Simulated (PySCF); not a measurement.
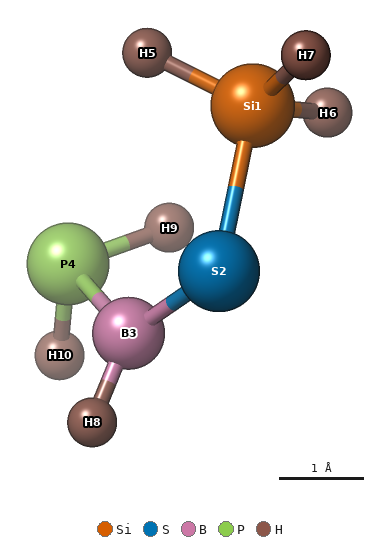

*The input geometry (ball-and-stick view, seen at an oblique angle; atoms are numbered from 1 in the order of the input).*

## Run report: BSiPH₆S, geometry relaxation

System: BSiPH₆S, SMILES [SiH3]SBP.
Method: PBE0-D3(BJ)/def2-SVP geometry optimisation, gas phase (PySCF 2.14.0).

It belongs to a series of runs on one base structure; here: H on B replaced by SSiH3.

The program's output
```
step   0  E = -1056.75694842  max force = 0.023852
step   1  E = -1056.76302508  max force = 0.005858
step   2  E = -1056.76327987  max force = 0.001806
step   3  E = -1056.76328224  max force = 0.001824
step   4  E = -1056.76334500  max force = 0.000431
step   5  E = -1056.76335906  max force = 0.000185
optimisation converged
```

Trajectory as extended XYZ (Å, eV, eV/Å), 6 frames, from step=0 to step=5
```
10
Properties=species:S:1:pos:R:3:forces:R:3 step=0 energy=-28755.82125
Si   -1.6808    0.6081    0.2147    0.0700   0.0604  -1.0199
S    -0.7015   -0.2565   -1.5000   -0.7255  -0.0746  -0.6401
B     0.9781   -0.4565   -1.0705    0.8807   0.1848   0.9261
P     1.7848    0.0594    0.5938   -1.1341   0.9898  -0.2346
H    -0.8972    1.7490    0.6634    0.2999   0.5422   0.3418
H    -1.8374   -0.3994    1.2277   -0.1671  -0.6486   0.8728
H    -2.9663    1.0106   -0.3748   -0.3976   0.1653   0.0740
H     1.7217   -0.8215   -1.9208    0.1680  -0.1922  -0.4688
H     0.9027   -0.6168    1.4733   -0.2207   0.0649   0.1792
H     2.7462   -0.8973    0.6722    1.2265  -1.0921  -0.0304
10
Properties=species:S:1:pos:R:3:forces:R:3 step=1 energy=-28755.98661
Si   -1.6835    0.6339    0.3672    0.0009  -0.0263   0.1235
S    -0.6810   -0.1939   -1.3639    0.1433  -0.0394   0.0477
B     1.0428   -0.3486   -0.8705   -0.2311   0.0361  -0.1567
P     1.8382    0.2276    0.7465    0.1853  -0.3012   0.2123
H    -0.9130    1.8006    0.8896    0.0054  -0.0074  -0.0111
H    -1.8432   -0.3815    1.4561    0.0493   0.0338  -0.0837
H    -3.0280    1.0692   -0.0990   -0.0131  -0.0008  -0.0350
H     1.7614   -0.7314   -1.7611    0.0060  -0.0181   0.0092
H     0.9144   -0.2987    1.7063    0.1021   0.0736  -0.0952
H     2.8288   -0.8105    0.8626   -0.2481   0.2497  -0.0111
10
Properties=species:S:1:pos:R:3:forces:R:3 step=2 energy=-28755.99354
Si   -1.6630    0.6274    0.3732   -0.0300   0.0171   0.0343
S    -0.6809   -0.1847   -1.3754    0.0480  -0.0258  -0.0136
B     1.0364   -0.3451   -0.8847   -0.0929   0.0103  -0.0109
P     1.8227    0.2354    0.7425    0.0826  -0.0596   0.0037
H    -0.8873    1.7900    0.8960   -0.0082   0.0035  -0.0092
H    -1.7955   -0.4041    1.4441    0.0168   0.0001  -0.0146
H    -3.0148    1.0599   -0.0782    0.0027  -0.0023  -0.0038
H     1.7566   -0.7481   -1.7652    0.0144   0.0073   0.0134
H     0.8817   -0.2548    1.6934    0.0036   0.0088   0.0013
H     2.7810   -0.8093    0.8880   -0.0369   0.0407  -0.0005
10
Properties=species:S:1:pos:R:3:forces:R:3 step=3 energy=-28755.99360
Si   -1.6803    0.6353    0.3676   -0.0034   0.0134  -0.0038
S    -0.6818   -0.1765   -1.3727    0.0209   0.0216   0.0261
B     1.0296   -0.3329   -0.8709    0.0330  -0.0642  -0.0122
P     1.8603    0.2187    0.7479   -0.0938   0.0925  -0.0696
H    -0.9241    1.8130    0.8839   -0.0030   0.0047  -0.0022
H    -1.7927   -0.3958    1.4384    0.0003  -0.0113   0.0225
H    -3.0372    1.0424   -0.0929    0.0051  -0.0005   0.0121
H     1.7434   -0.7425   -1.7535    0.0313   0.0128  -0.0036
H     0.9282   -0.2515    1.7138   -0.0404   0.0036   0.0417
H     2.7917   -0.8436    0.8723    0.0502  -0.0727  -0.0109
10
Properties=species:S:1:pos:R:3:forces:R:3 step=4 energy=-28755.99531
Si   -1.6694    0.6327    0.3717   -0.0020   0.0002   0.0016
S    -0.6801   -0.1788   -1.3751    0.0016   0.0067  -0.0037
B     1.0330   -0.3395   -0.8802   -0.0070  -0.0209   0.0034
P     1.8405    0.2246    0.7436   -0.0128   0.0221  -0.0207
H    -0.9108    1.8105    0.8842   -0.0026   0.0043  -0.0039
H    -1.7763   -0.3986    1.4442    0.0020  -0.0012   0.0081
H    -3.0288    1.0407   -0.0791    0.0008  -0.0025   0.0022
H     1.7537   -0.7445   -1.7597    0.0100   0.0070   0.0029
H     0.8985   -0.2447    1.7032   -0.0064   0.0066   0.0076
H     2.7767   -0.8357    0.8812    0.0164  -0.0222   0.0026
10
Properties=species:S:1:pos:R:3:forces:R:3 step=5 energy=-28755.99570
Si   -1.6672    0.6323    0.3729    0.0021  -0.0039  -0.0015
S    -0.6795   -0.1759   -1.3769   -0.0071   0.0038  -0.0040
B     1.0329   -0.3415   -0.8823   -0.0011  -0.0075   0.0061
P     1.8408    0.2243    0.7401   -0.0010   0.0046  -0.0095
H    -0.9131    1.8146    0.8819   -0.0022   0.0034  -0.0034
H    -1.7653   -0.3991    1.4465    0.0014   0.0025   0.0045
H    -3.0299    1.0336   -0.0738   -0.0011  -0.0027   0.0006
H     1.7552   -0.7465   -1.7605    0.0025   0.0019   0.0012
H     0.8937   -0.2321    1.7015    0.0011   0.0054   0.0027
H     2.7693   -0.8430    0.8844    0.0053  -0.0074   0.0032
```

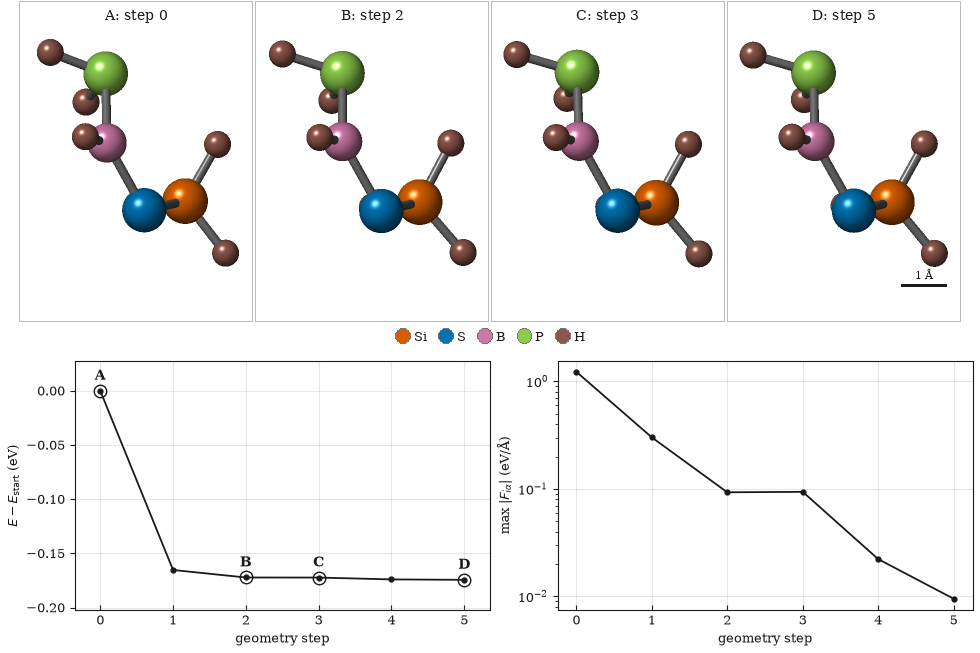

*Frames of the relaxation (ball-and-stick view, seen at a tilt) above the curves, on which the letters mark them (steps are counted from 0).*

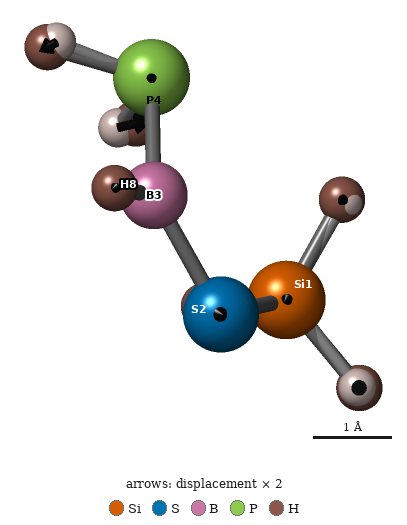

*Start (faint) and end (solid) with the displacements as black arrows, magnified 2 times (ball-and-stick view, seen at a tilt). The two geometries are laid on each other by the best rigid fit.*

Over 5 geometry steps the energy falls by 0.174 eV. Largest force component: 1.2 eV/Å at the start, 0.0095 eV/Å at the end. The largest move after the best rigid fit is that of H9, 0.24 Å. By element the largest moves are H 0.24 Å, S 0.09 Å, Si 0.06 Å, P 0.04 Å, B 0.04 Å. Among the contacts that change: P4–H10 1.359 → 1.422 Å, Si1–H6 1.437 → 1.492 Å, S2–B3 1.745 → 1.790 Å, Si1–H5 1.455 → 1.492 Å. Among the angles that change: S2–Si1–H7 100.8° → 106.0°, S2–B3–H8 117.5° → 113.7°, H5–Si1–H6 113.0° → 109.6°. (Atoms are counted from 1 in the order of the input.)

This output came from the following input.

Input
```
{"job": {"xc": "PBE0", "basis": "def2-SVP", "d3": "d3bj", "grid": 1, "shake": 0.01, "kind": "geom"}, "charge": 0, "multiplicity": 1}
Si    -1.680760     0.608090     0.214700
S     -0.701460    -0.256490    -1.500030
B      0.978070    -0.456540    -1.070490
P      1.784820     0.059370     0.593820
H     -0.897210     1.749040     0.663380
H     -1.837430    -0.399430     1.227660
H     -2.966280     1.010600    -0.374810
H      1.721740    -0.821520    -1.920830
H      0.902730    -0.616760     1.473310
H      2.746220    -0.897300     0.672230
```

The first line tells a small driver script what to run in PySCF; the rest is the geometry in Å.

Command:
```bash
OMP_NUM_THREADS=1 python <driver script> task.json out
```

Summary

```json
{"quantity": "outcome", "value": "converged"}
{"quantity": "total energy", "value": "−1056.763359 hartree"}
{"quantity": "dipole moment", "value": "1.34 D"}
{"quantity": "point group", "value": "C1"}
{"quantity": "hardware", "value": "1 CPU thread, shared host"}
{"quantity": "wall time", "value": "9.8 s"}
{"quantity": "peak memory", "value": "0.42 GiB"}
```

Hardware used: one thread of AMD EPYC 9R45. The machine was shared with other jobs.
